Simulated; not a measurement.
## Scatterers in a linear As chain

Which defect blocks the current most, and in which spin?

Calculated with an electronic-structure code; DFT LDA, plane waves, PAW; relaxation of a chain's period, in the first sound run; inputs show where later runs differ.

### Step 1. Set-up

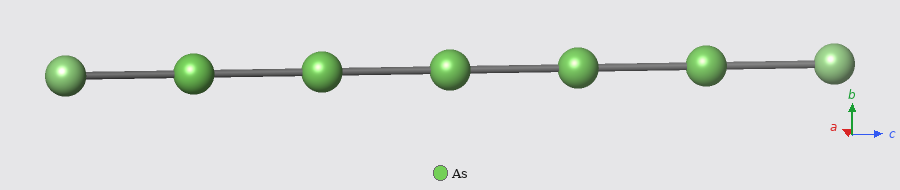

Start, viewed from the side, with the c axis across the page; arsenic green. 1×1×4 cells are drawn. Some periodic images of atoms are drawn too.

The cell holds 1 atom: 1 As. Cell: a = 7.500 Å, b = 7.500 Å, c = 2.213 Å, α = 90.0°, β = 90.0°, γ = 90.0°. Vacuum lies along a and b. The structure's axis is c.

As a file:

```cif
data_structure
_symmetry_space_group_name_H-M 'P 1'
_symmetry_Int_Tables_number 1
_cell_length_a 7.5000
_cell_length_b 7.5000
_cell_length_c 2.2134
_cell_angle_alpha 90.000
_cell_angle_beta 90.000
_cell_angle_gamma 90.000
_cell_volume 124.50
loop_
_atom_site_label
_atom_site_type_symbol
_atom_site_fract_x
_atom_site_fract_y
_atom_site_fract_z
_atom_site_occupancy
As1 As 0.50000 0.50000 0.00000 1
```

### Step 2. Relaxing the period

Band widths follow the bond lengths, so the chain is relaxed first. The atoms and the third cell vector are free; the box across stays fixed as vacuum. Moments are seeded so that a magnetic state can form if it lies lower. A Fermi-Dirac smearing is set since the result may be a metal. The pressure printed is a third of the stress's trace over the whole box, vacuum included; only the stress along the axis is relaxed.

input.yaml

```yaml
crystal:
  lattice:
    - [7.5, 0.0, 0.0]
    - [0.0, 7.5, 0.0]
    - [0.0, 0.0, 2.2134]
  atoms:
    - { symbol: As, position: [0.5, 0.5, 0.0], spin: 0.3 }
magnetization:
  spin_polarized: true
kpoints:
  mp_grid: { grid: [1, 1, 37] }
scf:
  occupations: { method: fermi_dirac, width: 0.05 }
hamiltonian:
  xc: lda
relax:
  cell: { fix: [a, b, alpha, beta, gamma] }
  max_steps: 60
```

Started as:

```
$ dft run input.yaml --threads 4 --pin off --max-ram 8192MiB --backend cpu --events-out ev --progress --plain --runs-dir out
```

Numbers of over 12 decimals in the logs are rounded to 6 here.

Output:

```text
Engine: dft, x86_64-unknown-linux-gnu
Pseudopotentials: kind: paw
Pseudopotential: As, paw, valence charge 15, recommended cutoff 420 eV (normal), As.paw
Functional definition: SPW92
  exchange = slater_x
  correlation = pw_c
Crystal: 1 atoms, lattice volume = 124.504 Å³
Basis set: ecut = 420 eV, 2463 PW (Γ)
Bands: 12, of which v1, the nominal top of the filled ones, is band 8 counted from 1 (7 counted from 0)
Symmetry: 16 space group operations
Space group: P4/mmm (ITA 123), of the structure as read, at distance tolerance 5.0e-5 Å
Magnetic group: BNS 123.339 (UNI 999), of the structure as read, at distance tolerance 5.0e-5 Å
k-points: 19 of 37
Non-local potential: As, projectors of the file, l = 0: 2, l = 1: 2, l = 2: 3, l = 3: 1
PAW form: soft (Blöchl's): semilocal exchange-correlation on the pseudo side does not see the compensation charge
PAW frozen core: As, regenerated for the run's functional, and the local potential with it (the file was generated under x = pbe(κ = 0.804, μ = 0.219515), c = pbe(β = 0.066725))
PAW one-centre angular grid: As, 590 points (default); XC on 64 Gauss nodes
Initial density: superposition of atomic densities (neutral atoms: chi_scale 0, normalization atom)
Starting moments: Σ|m| = 0.3 μB on 1 of 1 site
Initial wavefunctions: pseudopotential atomic-orbital guess
Functional: x = slater, c = lda
iter 1 solved again at ethr=8.75e-4 eV; its pass at ethr=3.10e-3 eV (dr2=1.31e-1 eV) is discarded
SCF iter   1: F=—  HF=-4772.252862 eV  |F-HF|=—  |Δ(HF+E_count)|=         —  Δρ=1.07e-2 (↑1.07e-2 ↓1.04e-2)  dr2=1.33e-1  dr2_m=1.11e-1  M=0.043 μB ∫|m|=0.043 μB  β_m=0.30  ethr=8.75e-4  ⟨swp⟩=1.0  Hψ=3428  notcnv=0
preconditioner: auto → LDOS  [metal: Δε(μ)=0.092 eV  Ē_g=10.065 eV  σ=0.050 eV  W_gap=0.40  n_scr=20 (ndim 8)  ℏωp=6.7 eV  f_vac=0.683  D(μ)=0.85/eV (n_scr^D=4)]
spin=Collinear: LDOS preconditioning applied to the charge; magnetization (m = ρ↑ − ρ↓) channel mixes plain (no charge-response kernel on spin).
SCF iter   2: F=—  HF=-4772.227444 eV  |F-HF|=—  |Δ(HF+E_count)|=   2.54e-2  Δρ=7.47e-3 (↑7.47e-3 ↓7.28e-3)  dr2=6.31e-2  dr2_m=5.50e-2  M=0.035 μB ∫|m|=0.035 μB  β_m=0.30  ethr=8.75e-4  ⟨swp⟩=2.0  Hψ=519  notcnv=0
SCF iter   3: F=—  HF=-4772.205164 eV  |F-HF|=—  |Δ(HF+E_count)|=   2.23e-2  Δρ=4.96e-3 (↑4.94e-3 ↓4.96e-3)  dr2=2.86e-3  dr2_m=2.73e-2  M=0.029 μB ∫|m|=0.029 μB  β_m=0.30  ethr=4.21e-4  ⟨swp⟩=2.7  Hψ=761  notcnv=0
SCF iter   4: F=—  HF=-4772.207265 eV  |F-HF|=—  |Δ(HF+E_count)|=   2.10e-3  Δρ=3.50e-3 (↑3.41e-3 ↓3.50e-3)  dr2=1.05e-3  dr2_m=1.35e-2  M=0.024 μB ∫|m|=0.024 μB  β_m=0.30  ethr=1.91e-5  ⟨swp⟩=2.2  Hψ=642  notcnv=0
SCF iter   5: F=—  HF=-4772.208098 eV  |F-HF|=—  |Δ(HF+E_count)|=   8.33e-4  Δρ=2.47e-3 (↑2.39e-3 ↓2.47e-3)  dr2=2.10e-5  dr2_m=6.73e-3  M=0.019 μB ∫|m|=0.019 μB  β_m=0.30  ethr=7.02e-6  ⟨swp⟩=2.0  Hψ=683  notcnv=0
SCF iter   6: F=—  HF=-4772.208616 eV  |F-HF|=—  |Δ(HF+E_count)|=   5.18e-4  Δρ=1.72e-3 (↑1.71e-3 ↓1.72e-3)  dr2=3.02e-6  dr2_m=3.35e-3  M=0.016 μB ∫|m|=0.016 μB  β_m=0.30  ethr=1.40e-7  ⟨swp⟩=2.0  Hψ=738  notcnv=0
SCF iter   7: F=—  HF=-4772.208888 eV  |F-HF|=—  |Δ(HF+E_count)|=   2.72e-4  Δρ=1.21e-3 (↑1.21e-3 ↓1.21e-3)  dr2=3.37e-7  dr2_m=1.68e-3  M=0.013 μB ∫|m|=0.013 μB  β_m=0.30  ethr=2.01e-8  ⟨swp⟩=2.1  Hψ=745  notcnv=0
Mixer restart at iter 7: flushing history
spin-set hold released at iteration 7 (site moments contracting): the magnetisation degrees of freedom join the quasi-Newton model from the next iteration; the mixer history was flushed
SCF iter   8: F=—  HF=-4772.209033 eV  |F-HF|=—  |Δ(HF+E_count)|=   1.45e-4  Δρ=8.59e-4 (↑8.59e-4 ↓8.57e-4)  dr2=1.94e-7  dr2_m=8.40e-4  M=0.011 μB ∫|m|=0.011 μB  β_m=0.65  ethr=6.67e-10  ⟨swp⟩=4.7  Hψ=1455  notcnv=0
SCF iter   9: F=—  HF=-4772.209213 eV  |F-HF|=—  |Δ(HF+E_count)|=   1.80e-4  Δρ=5.14e-5 (↑4.93e-5 ↓5.14e-5)  dr2=1.26e-8  dr2_m=2.89e-6  M=0.003 μB ∫|m|=0.003 μB  β_m=0.82  ethr=6.67e-10  ⟨swp⟩=2.4  Hψ=1759  notcnv=0
SCF iter  10: F=—  HF=-4772.209218 eV  |F-HF|=—  |Δ(HF+E_count)|=   5.02e-6  Δρ=2.44e-5 (↑2.43e-5 ↓2.44e-5)  dr2=8.87e-9  dr2_m=6.76e-7  M=0.001 μB ∫|m|=0.002 μB  β_m=0.91  ethr=8.41e-11  ⟨swp⟩=4.6  Hψ=1468  notcnv=0
SCF iter  11: F=—  HF=-4772.209219 eV  |F-HF|=—  |Δ(HF+E_count)|=   1.71e-6  Δρ=5.12e-6 (↑4.75e-6 ↓5.12e-6)  dr2=2.36e-8  dr2_m=2.16e-8  M=0.000 μB ∫|m|=0.000 μB  β_m=0.76  ethr=5.91e-11  ⟨swp⟩=4.6  Hψ=1468  notcnv=0
SCF iter  12: F=—  HF=-4772.209219 eV  |F-HF|=—  |Δ(HF+E_count)|=   4.69e-8  Δρ=1.19e-6 (↑1.17e-6 ↓1.19e-6)  dr2=5.50e-11  dr2_m=1.57e-9  M=0.000 μB ∫|m|=0.000 μB  β_m=0.88  ethr=5.91e-11  ⟨swp⟩=4.0  Hψ=1303  notcnv=0
SCF iter  13: F=-4772.209219 eV  HF=-4772.209219 eV  |F-HF|=2.73e-12  |Δ(HF+E_count)|=   4.00e-9  Δρ=4.45e-8 (↑4.45e-8 ↓3.02e-8)  dr2=7.83e-13  dr2_m=1.41e-12  M=0.000 μB ∫|m|=0.000 μB  ethr=1.00e-12  ⟨swp⟩=3.0  Hψ=1113  notcnv=0
WARN: the starting moments were not kept: the SCF closed with an absolute magnetisation of 2.0e-6 μB, where they sum to 0.3 μB in size (1 site). That is at most 0.1 of that sum. Measured as dr2_m measures the in/out step, that magnetisation stands 5.7e-13 eV from none, at or under the dr2_threshold of 1.0e-7 eV: it is no larger than a step whose dr2_m would equal this threshold. The system may hold no moment; this SC [...]
SCF 1 converged in 13 iterations: F = -4772.209219 eV  dr2 = 7.83e-13
  greatest PAW one-centre occupation: 0.999 electrons in one spin orbital (limit 2), on the As atom at site 0 (counted from 0), in its partial waves of l = 2
relax step   1: F+E_penalty+E_count = -4772.20921940 eV  Δ(F+E_penalty+E_count) = +0.000e0 eV  max|allowed force component| = 0.000e0 eV/Å  Δτ_max = 0.0000 Å  P = +1.292 GPa  Ω = 124.504 Å³  fix = [a, b, alpha, beta, gamma]  reactions: a +0.118, b +0.118 GPa  (13 SCF iters, dr2 threshold 1.00e-7 eV, accepted)
Crystal: 1 atoms, lattice volume = 127.756 Å³
Basis set: ecut = 420 eV, 2511 PW (Γ)
Initial density: handed on by an earlier stage of this run
Starting moments: Σ|m| = 0.3 μB on 1 of 1 site; this step starts from the density that it was given
Initial wavefunctions: those handed on with the density
iter 1 solved again at ethr=3.12e-5 eV; its pass at ethr=3.10e-3 eV (dr2=4.67e-3 eV) is discarded
SCF iter   1: F=—  HF=-4772.252640 eV  |F-HF|=—  |Δ(HF+E_count)|=         —  Δρ=8.12e-4 (↑6.69e-4 ↓8.12e-4)  dr2=4.77e-3  dr2_m=5.13e-5  M=-0.001 μB ∫|m|=0.002 μB  β_m=0.30  ethr=3.12e-5  ⟨swp⟩=1.2  Hψ=3224  notcnv=0
[...]
SCF iter   4: F=-4772.251487 eV  HF=-4772.251487 eV  |F-HF|=1.29e-8  |Δ(HF+E_count)|=   4.75e-8  Δρ=5.18e-6 (↑5.18e-6 ↓3.33e-6)  dr2=3.39e-8  dr2_m=1.06e-8  M=-0.000 μB ∫|m|=0.000 μB  β_m=0.72  ethr=6.67e-10  ⟨swp⟩=4.4  Hψ=1455  notcnv=0
iter 5 did not close the SCF: its close was put off for a magnetic moment that had not settled (scf_convergence_deferred on its scf_iter line)
SCF iter   5: F=-4772.251487 eV  HF=-4772.251487 eV  |F-HF|=3.47e-10  |Δ(HF+E_count)|=   1.64e-8  Δρ=4.92e-7 (↑4.92e-7 ↓4.77e-7)  dr2=2.57e-10  dr2_m=2.12e-10  M=-0.000 μB ∫|m|=0.000 μB  β_m=0.77  ethr=2.26e-10  ⟨swp⟩=1.7  Hψ=1384  notcnv=0
iter 6 did not close the SCF: its close was put off for a magnetic moment that had not settled (scf_convergence_deferred on its scf_iter line)
SCF iter   6: F=-4772.251487 eV  HF=-4772.251487 eV  |F-HF|=5.28e-11  |Δ(HF+E_count)|=  4.57e-10  Δρ=1.92e-7 (↑1.92e-7 ↓1.70e-7)  dr2=4.17e-12  dr2_m=3.69e-11  M=-0.000 μB ∫|m|=0.000 μB  β_m=0.88  ethr=1.71e-12  ⟨swp⟩=1.0  Hψ=1261  notcnv=0
SCF iter   7: F=-4772.251487 eV  HF=-4772.251487 eV  |F-HF|=4.55e-12  |Δ(HF+E_count)|=  8.55e-11  Δρ=3.81e-8 (↑3.66e-8 ↓3.81e-8)  dr2=8.34e-14  dr2_m=1.61e-12  M=-0.000 μB ∫|m|=0.000 μB  ethr=1.00e-12  ⟨swp⟩=1.0  Hψ=1183  notcnv=0
the starting moments were not kept: the SCF closed with an absolute magnetisation of 2.4e-6 μB, where they sum to 0.3 μB in size (1 site). That is at most 0.1 of that sum. Measured as dr2_m measures the in/out step, that magnetisation stands 8.7e-13 eV from none, at or under the dr2_threshold of 1.0e-7 eV: it is no larger than a step whose dr2_m would equal this threshold.
SCF 3 converged in 7 iterations: F = -4772.251487 eV  dr2 = 8.34e-14
relax step   3: F+E_penalty+E_count = -4772.25148660 eV  Δ(F+E_penalty+E_count) = -1.144e-3 eV  max|allowed force component| = 0.000e0 eV/Å  Δτ_max = 0.0000 Å  P = +0.111 GPa  Ω = 128.339 Å³  energy of the carried Pulay correction = -1.238e-4 eV  fix = [a, b, alpha, beta, gamma]  reactions: a +0.121, b +0.121 GPa  (7 SCF iters, dr2 threshold 1.00e-7 eV, accepted)
[...]
relax step   4: F+E_penalty+E_count = -4772.25151706 eV  Δ(F+E_penalty+E_count) = -3.046e-5 eV  max|allowed force component| = 0.000e0 eV/Å  Δτ_max = 0.0000 Å  P = +0.082 GPa  Ω = 128.457 Å³  energy of the carried Pulay correction = -1.275e-4 eV  fix = [a, b, alpha, beta, gamma]  reactions: a +0.121, b +0.121 GPa  (5 SCF iters, dr2 threshold 2.06e-8 eV, accepted)
Initial wavefunctions: pseudopotential atomic-orbital guess (no wavefunctions were taken with the density)
iter 1 solved again at ethr=3.37e-7 eV; its pass at ethr=3.10e-3 eV (dr2=5.05e-5 eV) is discarded
SCF iter   1: F=—  HF=-4772.251648 eV  |F-HF|=—  |Δ(HF+E_count)|=         —  Δρ=9.03e-6 (↑9.02e-6 ↓9.03e-6)  dr2=4.90e-8  dr2_m=6.22e-12  M=-0.000 μB ∫|m|=0.000 μB  β_m=0.30  ethr=3.37e-7  ⟨swp⟩=2.9  Hψ=3814  notcnv=0
eigensolver tolerance schedule: the retry pair's looser diagonalisation over-reported the residual by 1030.04 of it (diagonalisation noise at 0.13 of the residual, at the tolerance the schedule requests for it); recorded, not acted on — ethr = c·dr2/N_el stays at c = 1.0e-1
preconditioner: auto → Resta (q_TF=auto, 1.907 Å⁻¹)  ε∞=1.4  [insulator: Δε(μ)=0.410 eV  Ē_g=11.188 eV  σ=0.050 eV  W_gap=0.63  n_scr=20 (ndim 8)  ℏωp=7.3 eV  f_vac=0.699  D(μ)=1.04/eV (n_scr^D=8)  ε∞_Penn≈1.4  vacuum switching on, ρ_ref=9.1e-3 e/Å³]
spin=Collinear: Resta preconditioning applied to the charge; magnetization (m = ρ↑ − ρ↓) channel mixes plain (no charge-response kernel on spin).
SCF iter   2: F=—  HF=-4772.251656 eV  |F-HF|=—  |Δ(HF+E_count)|=   7.44e-6  Δρ=6.56e-6 (↑6.54e-6 ↓6.56e-6)  dr2=3.34e-8  dr2_m=4.11e-12  M=-0.000 μB ∫|m|=0.000 μB  β_m=0.47  ethr=3.26e-10  ⟨swp⟩=2.3  Hψ=758  notcnv=0
SCF iter   3: F=—  HF=-4772.251664 eV  |F-HF|=—  |Δ(HF+E_count)|=   8.50e-6  Δρ=2.10e-6 (↑2.09e-6 ↓2.10e-6)  dr2=4.05e-9  dr2_m=1.22e-12  M=-0.000 μB ∫|m|=0.000 μB  β_m=0.55  ethr=2.23e-10  ⟨swp⟩=2.0  Hψ=726  notcnv=0
SCF iter   4: F=—  HF=-4772.251665 eV  |F-HF|=—  |Δ(HF+E_count)|=   9.46e-7  Δρ=3.26e-7 (↑3.18e-7 ↓3.26e-7)  dr2=1.60e-10  dr2_m=3.01e-13  M=-0.000 μB ∫|m|=0.000 μB  β_m=0.64  ethr=2.70e-11  ⟨swp⟩=1.8  Hψ=520  notcnv=0
SCF iter   5: F=-4772.251665 eV  HF=-4772.251665 eV  |F-HF|=1.82e-12  |Δ(HF+E_count)|=   2.03e-8  Δρ=2.36e-8 (↑1.78e-8 ↓2.36e-8)  dr2=1.40e-12  dr2_m=7.08e-14  M=-0.000 μB ∫|m|=0.000 μB  ethr=1.00e-12  ⟨swp⟩=4.1  Hψ=1957  notcnv=0
the starting moments were not kept: the SCF closed with an absolute magnetisation of 4.9e-7 μB, where they sum to 0.3 μB in size (1 site). That is at most 0.1 of that sum. Measured as dr2_m measures the in/out step, that magnetisation stands 3.4e-14 eV from none, at or under the dr2_threshold of 1.0e-11 eV: it is no larger than a step whose dr2_m would equal this threshold.
SCF 5 converged in 5 iterations: F = -4772.251665 eV  dr2 = 1.40e-12
relax step   5: F+E_penalty+E_count = -4772.25166509 eV  Δ(F+E_penalty+E_count) = -1.480e-4 eV  max|allowed force component| = 0.000e0 eV/Å  Δτ_max = 0.0000 Å  P = +0.083 GPa  Ω = 128.457 Å³  fix = [a, b, alpha, beta, gamma]  reactions: a +0.121, b +0.121 GPa  stress off target by 5.20e-3 GPa on what of the cell is left free  SCF on the basis re-selected at this cell (its energy is not comparable with the rows above)  (5 SCF iters)
basis re-selected at this cell: Δ(F+E_penalty+E_count) = -1.480e-4 eV, ΔP = +0.001 GPa vs the last step (what re-selecting the basis moved, of the pressure what is left beyond the Pulay correction that the steps carried, after the strain that the cell walked since its last selection, with what the two solves' SCF thresholds leave and, on support functions, any second-order correction that the steps lacked; it is no measure of the basis error at this ecutwfc). The dense FFT grid was sized anew with the basis: this SCF ran on 54×54×16 points, the steps before it on 54×54×15, so part of this shift can come from that change (see relax.cell in the input reference). [rest of the remark cut]
SCF converged after 5 iterations
Magnetization: -0.0000 μB (7.5000 up, 7.5000 down)
Absolute magnetization: 0.0000 μB (∫|ρ↑−ρ↓|, with the PAW one-centre terms)
Spin contamination: 0.0000 ħ² per cell (⟨S²⟩ above its minimum at these occupations)
Per-site moments (μB) at R_I (Å): [(-1.7081404608186308e-7, 0.942016)]
Free energy (F): -4772.251665 eV
Harris-Foulkes:  -4772.251665 eV  (|F-HF|=1.82e-12)
Internal energy: -4772.244112 eV  (E = F + TS)
E sigma→0 (E₀):  -4772.247888 eV
Entropy (-TS):   -0.007553 eV (-7.553 meV/atom)
Fermi energy:    -2.778903 eV
--- Per-component energies (eV) ---
  E_band       = -425.934618
  E_kinetic    = 102.169758
  E_local      = -4074.426665  (includes V_loc(G=0)·N_el)
  E_nonlocal   = -665.561208
  E_hartree    = 2030.698853
  E_xc         = -77.533083
  E_vxc        = -77.635819  (∫ρ·V_xc dr)
  E_paw        = -1752.935324  (= ΣΔE_a)
  E_vpaw       = 228.121538  (= ΣTr[D̂ρ^β])
  E_aug_tail   = 0.000009  (compensation charges beyond the density's cutoff)
  E_ewald      = -336.731682
  E_core_change = 2.075230  (= ΣΔE_core)
  E_smearing   = -0.007553  (= −TS)
  E_closure    = -0.000000  (closes the sum)
  Σ components = -4772.251665   (vs F -4772.251665, Δ=0.00e0)
--- Forces (eV/Å), atoms counted from 1 ---
  atom   1  As     0.00000000    -0.00000000     0.00000000
  max |Σ_I F_I| component: 4.73e-30 eV/Å
--- Stress (GPa, compression-positive) ---
        0.121165       0.000000       0.000000
        0.000000       0.121165       0.000000
        0.000000       0.000000       0.005195
  P = ⅓ Tr σ = 0.0825 GPa (0.825 kbar)
--- Relaxed structure (4 steps of the walk, 4 accepted, 1 SCFs on fresh bases) ---
  F+E_penalty+E_count = -4772.25166509 eV   max|allowed force component| = 0.000e0 eV/Å   (the final SCF, on the basis selected at the relaxed cell)
  cell:  # Å, volume = 128.4567 Å³
    - [7.5, 0.0, 0.0]
    - [0.0, 7.5, 0.0]
    - [0.0, 0.0, 2.283674]
  atoms:
    - { symbol: As, position: [0.5, 0.5, 0.0] }
```

Elapsed: 1.9 s, on 4 threads of AMD EPYC 9B45 (Zen 5), shared host; peak memory 0.43 GiB; 6 s of CPU time.

Step by step:

```
step  energy less that of the first step (eV)  largest force component (eV/Å)  pressure (GPa)  volume (Å³)
   1                                   0.0000                          0.0000            1.29       124.50
   2                                  -0.0411                          0.0000            0.26       127.76
   3                                  -0.0423                          0.0000            0.11       128.34
   4                                  -0.0423                          0.0000            0.08       128.46
  5*                                  -0.0424                          0.0000            0.08       128.46
```

Relaxation steps marked * repeat the geometry before them on a plane-wave basis chosen anew for their cell, so energy and pressure can jump there.

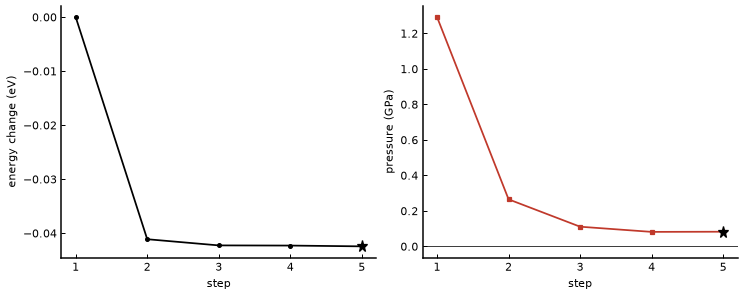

Energy and pressure along the relaxation. Stars mark steps on a basis chosen anew.

```
cell as run  before  after  change
      c (Å)   2.213  2.284  +3.2 %
```

Final coordinates:

```cif
data_structure
_symmetry_space_group_name_H-M 'P 1'
_symmetry_Int_Tables_number 1
_cell_length_a 7.5000
_cell_length_b 7.5000
_cell_length_c 2.2837
_cell_angle_alpha 90.000
_cell_angle_beta 90.000
_cell_angle_gamma 90.000
_cell_volume 128.46
loop_
_atom_site_label
_atom_site_type_symbol
_atom_site_fract_x
_atom_site_fract_y
_atom_site_fract_z
_atom_site_occupancy
As1 As 0.50000 0.50000 0.00000 1
```

Numbers from this step:

| Item | Value |
| --- | --- |
| energy at zero smearing | -4772.2479 eV |
| cell length along the wire | 2.284 Å |

The cell's length comes to 2.284 Å with no moment.

(Part 1 of 6 ends here.)

[Logs are printed without paths, hosts, clocks, repeated set-up lines and the standing remarks that a program may print on its own settings, such as how far it seeks lower states.]

[Hosts, paths, dates, database ids (printed as entryN), source tags and the programs' standing remarks are cut or masked in the printed files.]
